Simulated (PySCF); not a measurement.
Atomic calculation for C⁺

System: C⁺, configuration 1s2 2s2 2p1, multiplicity 2.
Method: unrestricted PBE0, def2-TZVP, non-relativistic, point nucleus (PySCF).

**Key numbers**

- outcome: converged
- total energy: −37.382384 hartree
- kinetic energy: 37.292436 hartree
- ⟨S²⟩: 0.753
- ⟨L²⟩: 2.01
- SCF iterations: 6
- hardware: 1 thread of Arm Neoverse N1, 77 GiB of memory available, shared host

**Remarks**

To bear in mind: level shift left on, which raises the virtual orbital energies.

**The input**
```python
from pyscf import gto, scf, dft, mp, cc
import basis_set_exchange as bse
mol = gto.M(atom="C 0 0 0", charge=1, spin=1, symmetry="D2h",
            basis=gto.basis.parse(bse.get_basis("def2-TZVP", elements=["C"], fmt="nwchem", header=False)))
mf = dft.UKS(mol, xc="PBE0")
mf.irrep_nelec = {'Ag': (2, 2), 'B2u': (1, 0)}
mf.kernel()
```

The script is an equivalent of what the driver set up; the driver computed the properties (radii, ⟨L²⟩, response) afterwards. It also set what the script leaves out: max_cycle = 50, level_shift = 0.1, guess = 1e. It held the occupations shell by shell, which the script's counts by irreducible representation don't always enforce.

Launched within a batch (the task file carries these settings):
```bash
OMP_NUM_THREADS=1 python <driver script> TASK.json OUT
```

**Log (extracts)**
```
damping factor = 0
level_shift factor = 0.1
DIIS = <class 'pyscf.scf.diis.CDIIS'>
diis_start_cycle = 1
diis_space = 10
diis_damp = 0
SCF conv_tol = 1e-09
SCF conv_tol_grad = None
number electrons alpha = 3  beta = 2
irrep_nelec {'Ag': (2, 2), 'B1g': (0, 0), 'B2g': (0, 0), 'B3g': (0, 0), 'Au': (0, 0), 'B1u': (0, 0), 'B2u': (1, 0), 'B3u': (0, 0)}
XC functionals = PBE0
    C. Adamo and V. Barone.,  J. Chem. Phys. 110, 6158 (1999)
    M. Ernzerhof and G. E. Scuseria.,  J. Chem. Phys. 110, 5029 (1999)
alpha HOMO (B2u) = -0.383876222565645  LUMO (B3u) = -0.209009984123973
  HOMO = -0.383876222566  LUMO = -0.209009984124  gap/eV = 4.75835
cycle= 1 E= -37.3703604336398  delta_E= -1.12  |g|= 0.311  |ddm|= 3.25
alpha HOMO (B2u) = -0.758673037971574  LUMO (B1u) = -0.502059365172419
  HOMO = -0.758673037972  LUMO = -0.502059365172  gap/eV = 6.98281
cycle= 2 E= -37.382218380676  delta_E= -0.0119  |g|= 0.0348  |ddm|= 0.186
alpha HOMO (B2u) = -0.727691121019506  LUMO (B3u) = -0.467839656271344
  HOMO = -0.72769112102  LUMO = -0.467839656271  gap/eV = 7.07092
cycle= 3 E= -37.3823811180925  delta_E= -0.000163  |g|= 0.00208  |ddm|= 0.0246
alpha HOMO (B2u) = -0.727056424977131  LUMO (B3u) = -0.466601127790761
  HOMO = -0.727056424977  LUMO = -0.466601127791  gap/eV = 7.08735
cycle= 4 E= -37.3823839993021  delta_E= -2.88e-06  |g|= 0.000274  |ddm|= 0.00315
alpha HOMO (B2u) = -0.727376605952964  LUMO (B1u) = -0.466880354236526
  HOMO = -0.727376605953  LUMO = -0.466880354237  gap/eV = 7.08846
cycle= 5 E= -37.3823840486912  delta_E= -4.94e-08  |g|= 3.48e-05  |ddm|= 0.000319
alpha HOMO (B2u) = -0.72736083211952  LUMO (B1u) = -0.466853666793205
  HOMO = -0.72736083212  LUMO = -0.466853666793  gap/eV = 7.08876
cycle= 6 E= -37.382384049635  delta_E= -9.44e-10  |g|= 2.94e-06  |ddm|= 4.09e-05
converged SCF energy = -37.382384049635  <S^2> = 0.75271095  2S+1 = 2.0027091
```

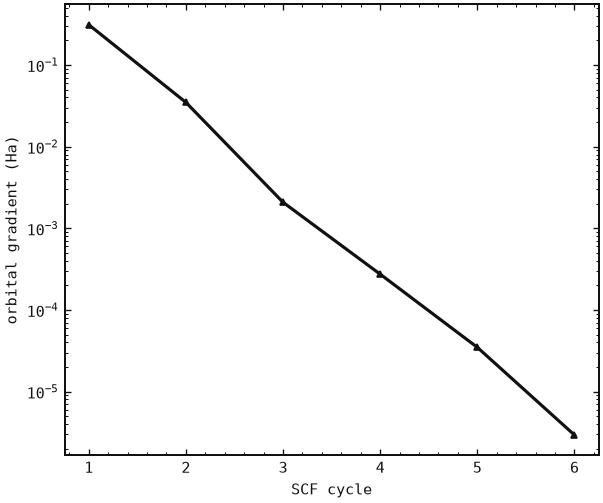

*Convergence: orbital gradient against the SCF cycle.*

The residual falls at every step. It goes from 0.31 to 2.9×10⁻⁶ in 6 steps.

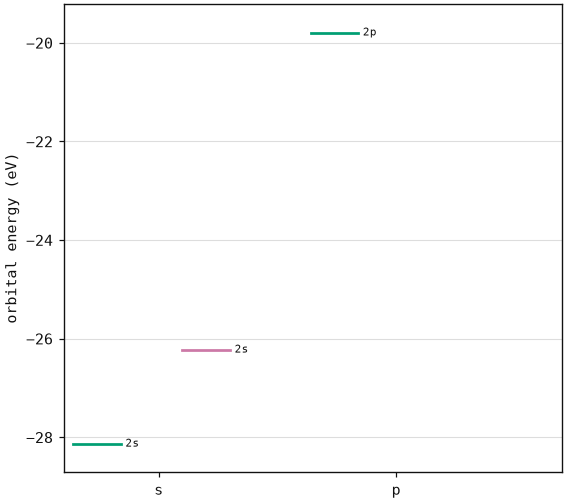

*Orbital energies of the mean field, from the top down to −28.1 eV, by angular momentum, α spin at the left of each column and β at the right; ×n counts the orbitals under one label.*

The highest filled orbital is 2p α at −19.8 eV, the lowest empty one p α at −12.7 eV.

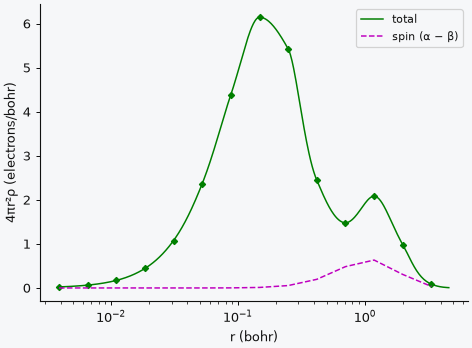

*Spherically averaged radial density 4πr²ρ of the mean field and its spin part; markers are the stored points, which are sparse, and the line is a monotone interpolation between them.*

The largest stored value is 6.14 electrons/bohr at r = 0.15 bohr. Root-mean-square radii of the shells: 1s 0.314, 2s 1.60, 2p 1.65 bohr.

Time and hardware: the PySCF run behind this took 0.22 s (wall time) on one thread of Arm Neoverse N1. The machine was shared with other jobs. Work shared with other runs, such as the integrals, isn't counted.
